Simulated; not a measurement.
The Lowdin charge (valence less population) computed for liquid Al2O3 at 3000 K.

Level of theory: Kohn-Sham DFT, PBE, PAW (set soft_2), plane waves. Settings: cutoff 420 eV, 1×1×1 k-mesh, Fermi-Dirac occupations, smearing width 0.025 eV, threads 4, repeats 1×1×1. One k-point samples the zone, so gaps and level spacings can miss the band edges. Only the Γ point is sampled, in a cell whose shortest periodic width is 13 Å.

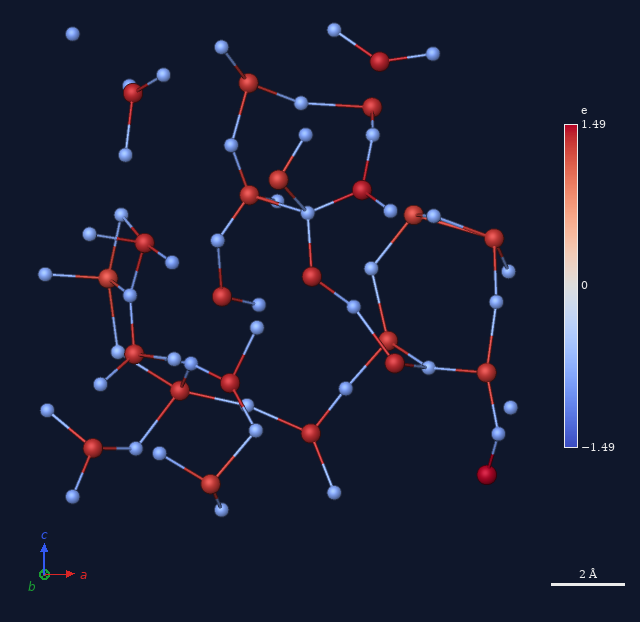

Atoms coloured by Lowdin charge (valence less population). Drawn is a slice 4 Å thick, seen along the normal of the ac plane. Bonds to atoms that aren't drawn are left out.

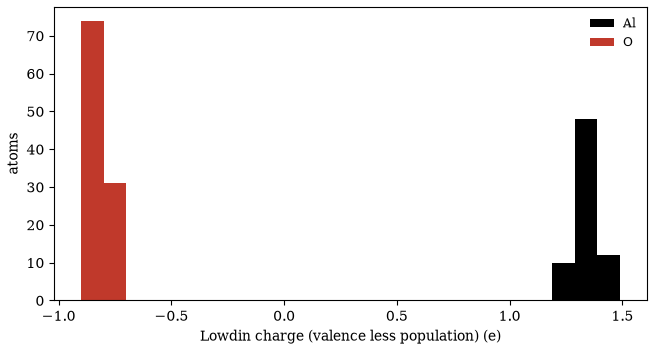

Lowdin charge (valence less population) as a stacked histogram.

Q: What does this show?

Of the Lowdin charge (valence less population) by atom, the largest in size is 1.49 e, on Al21; means by element: Al 1.34, O -0.82. Electrons move towards the most electronegative element, O, which turns negative.

Wall times in the study that this comes from, which may hold more runs than are used here (SCF and DOS, Al2O3, 175 atoms, k-mesh 1×1×1), all on 4 threads of Arm Neoverse V2, shared host:

| level | charge | cutoff | wall time |
| --- | --- | --- | --- |
| PBE | 0 | 420 eV | 75 s |
| PBE, spin-polarised | +1 | 420 eV | 4.2 min |
| PBEsol | 0 | 420 eV | 76 s |
| PBE, medium-accuracy support functions | 0 | 464 eV | 4.3 min |
| PBE+D3(BJ) | 0 | 420 eV | 73 s |

[Hosts, paths, dates, database ids (printed as entryN), source tags and the programs' standing remarks are cut or masked in the printed files.]
